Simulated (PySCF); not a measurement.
**One shape, several levels: C2H4Cl2 (1,2-dichloroethane)**

Aim: a comparison of 4 runs (HF/STO-3G, HF/3-21G, B3LYP/6-31G*, SCS-MP2/6-31G*) of C2H4Cl2 (1,2-dichloroethane). The job is set up through a Python script.

The results are computed with PySCF 2.14.0.

1 further run of the same task is left out (set aside as unsound or not needed).

## (1) The system as given

C2H4Cl2 has 8 atoms, charge 0, and is taken as a singlet. As SMILES, `ClCCCl`. The C2–C3 distance was set to 2.707 Å, away from the relaxed value. At this shape a bond of the SMILES string is far longer than usual.

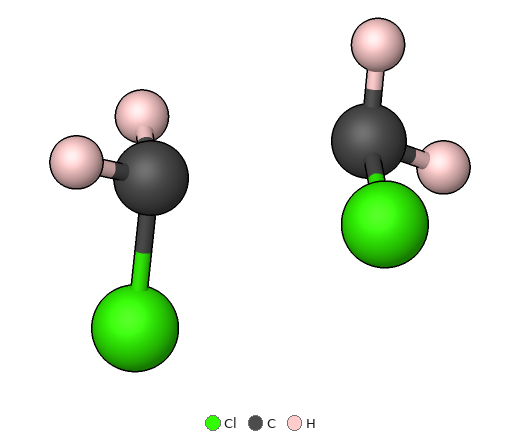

The structure, seen from a chosen angle (chlorine green, carbon dark grey, hydrogen pink).

## (2) A single-point energy at HF/STO-3G (run 1)

Input file mol.xyz:

```xyz
8
C2H4Cl2
Cl    -2.915943     0.893628    -0.110659
C     -1.335333     1.309008     0.584591
C      0.627600    -0.371560    -0.222240
Cl     0.432340    -2.010930     0.432390
H     -1.098583     2.322598     0.256671
H     -1.442753     1.298018     1.668331
H      1.589520     0.001780     0.133100
H      0.653500    -0.454880    -1.307840
```

Input file input.py:

```python
from pyscf import gto, scf

mol = gto.M(
    atom='mol.xyz',
    basis='sto-3g',
    verbose=3,
    charge=0,
    max_memory=1860,
)

hf = scf.RHF(mol)
hf.conv_tol = 1e-10
hf.kernel()
if not hf.converged:
    hf = hf.newton().run(hf.mo_coeff, hf.mo_occ)

etot = hf.e_tot
print('E(%s) = %.9f' % ('HF', etot))
```

On the command line:

```sh
$ OMP_NUM_THREADS=1 python input.py
```

Log:

```text
converged SCF energy = -986.03901807244
E(HF) = -986.039018072
```

It took 0.73 s on 1 thread of Arm Neoverse V1, shared host; peak memory 0.1 GiB.

## (3) A single-point energy at HF/3-21G (run 2)

Input file calc.py:

```python
from pyscf import gto

mol = gto.Mole()
mol.atom = '''
Cl      -2.915943       0.893628      -0.110659
C       -1.335333       1.309008       0.584591
C        0.627600      -0.371560      -0.222240
Cl       0.432340      -2.010930       0.432390
H       -1.098583       2.322598       0.256671
H       -1.442753       1.298018       1.668331
H        1.589520       0.001780       0.133100
H        0.653500      -0.454880      -1.307840
'''
mol.verbose = 3
mol.basis = '3-21g'
mol.max_memory = 1860
mol.spin = 0
mol.build()

hf = mol.RHF()
hf.conv_tol = 1e-10
hf.kernel()
if not hf.converged:
    hf = hf.newton().run(hf.mo_coeff, hf.mo_occ)

e_final = hf.e_tot
print(f'total energy: {e_final:.8f} hartree')
```

On the command line:

```sh
$ OMP_NUM_THREADS=1 python calc.py
```

Log:

```text
converged SCF energy = -992.025186144655
total energy: -992.02518614 hartree
```

Wall time 0.91 s (1 thread of Arm Neoverse V1, shared host); peak memory 0.12 GiB.

## (4) The energy at B3LYP/6-31G(d) (spherical functions) (run 3)

Input file job.py:

```python
from pyscf import gto, dft

mol = gto.M(
    atom='''
Cl  -2.915943   0.893628  -0.110659
C   -1.335333   1.309008   0.584591
C    0.627600  -0.371560  -0.222240
Cl   0.432340  -2.010930   0.432390
H   -1.098583   2.322598   0.256671
H   -1.442753   1.298018   1.668331
H    1.589520   0.001780   0.133100
H    0.653500  -0.454880  -1.307840
''',
    max_memory=1860,
    charge=0,
    verbose=4,
    basis='6-31g*',
)

calc0 = dft.RKS(mol, xc='b3lyp')
calc0.conv_tol = 1e-10
calc0.grids.level = 5
calc0.kernel()
if not calc0.converged:
    calc0 = calc0.newton().run(calc0.mo_coeff, calc0.mo_occ)

e_final = calc0.e_tot
print('E(%s) = %.9f' % ('B3LYP', e_final))
```

On the command line:

```sh
$ OMP_NUM_THREADS=1 python job.py
```

Log:

```text
PySCF version 2.14.0

[... 76 lines left out ...]
converged SCF energy = -998.863292151423
E(B3LYP) = -998.863292151
```

Wall time 18 s (1 thread of Arm Neoverse V1, shared host); peak memory 0.38 GiB.

## (5) The energy at SCS-MP2/6-31G(d) (spherical functions) (run 4)

Input file run.py:

```python
from pyscf import gto, scf, mp

mol = gto.M(
    atom='''
Cl      -2.915943       0.893628      -0.110659
C       -1.335333       1.309008       0.584591
C        0.627600      -0.371560      -0.222240
Cl       0.432340      -2.010930       0.432390
H       -1.098583       2.322598       0.256671
H       -1.442753       1.298018       1.668331
H        1.589520       0.001780       0.133100
H        0.653500      -0.454880      -1.307840
''',
    max_memory=1860,
    verbose=3,
    basis='6-31g*',
    charge=0,
)

hf = scf.RHF(mol)
hf.conv_tol = 1e-10
hf.kernel()
if not hf.converged:
    hf = hf.newton().run(hf.mo_coeff, hf.mo_occ)

pt = mp.MP2(hf, frozen=12).run()
e_tot = hf.e_tot + 1.2 * pt.e_corr_os + pt.e_corr_ss / 3
print(f'total energy: {e_tot:.8f} hartree')
```

On the command line:

```sh
$ OMP_NUM_THREADS=1 python run.py
```

Log:

```text
converged SCF energy = -996.837912133442
E(RMP2) = -997.380830324323  E_corr = -0.542918190880605
E(SCS-RMP2) = -997.375985502724  E_corr = -0.538073369281667
total energy: -997.37598550 hartree
```

It took 1.9 s on 1 thread of Arm Neoverse V1, shared host; peak memory 0.16 GiB.

## (6) Overview of the runs

```tsv
run	level	integration grid	frozen core orbitals	energy (Eh)	dipole moment (D) of the reference	HOMO energy (eV)	LUMO energy (eV)	wall time
1	HF/STO-3G	–	–	-986.039018	3.10	-7.02	1.97	0.73 s
2	HF/3-21G	–	–	-992.025186	3.24	-8.93	0.44	0.91 s
3	B3LYP/6-31G* (spherical functions)	5	–	-998.863292	2.27	-6.47	-3.02	18 s
4	SCS-MP2/6-31G* (spherical functions)	–	12	-997.375986	2.74	-8.77	0.51	1.9 s
```

## (7) What came out

| quantity | value |
| --- | --- |
| run 4: total energy | -997.37599 Eh |
| run 4: dipole moment (Hartree–Fock density) | 2.74 D |
| run 4: HOMO energy (Hartree–Fock orbitals) | -8.77 eV |
| run 4: LUMO energy (Hartree–Fock orbitals) | 0.51 eV |
| run 4: HOMO–LUMO gap (Hartree–Fock orbitals) | 9.28 eV |
| run 4: correlation energy (12 core orbitals frozen) | -538.1 mEh |

In words: Over runs 1, 2, 3 the dipole moment (its size) runs from 2.27 D (B3LYP/6-31G*) to 3.24 D (HF/3-21G). The two ends differ in method and basis. Over runs 1, 2, 3 the HOMO–LUMO gap runs from 3.45 eV (B3LYP/6-31G*) to 9.37 eV (HF/3-21G). In run 1 the basis is minimal, so the values are rough. In runs 1, 2, 3, 4 a closed-shell determinant meets a far-stretched bond, which it describes badly. All runs together took 21 s, the longest 18 s.
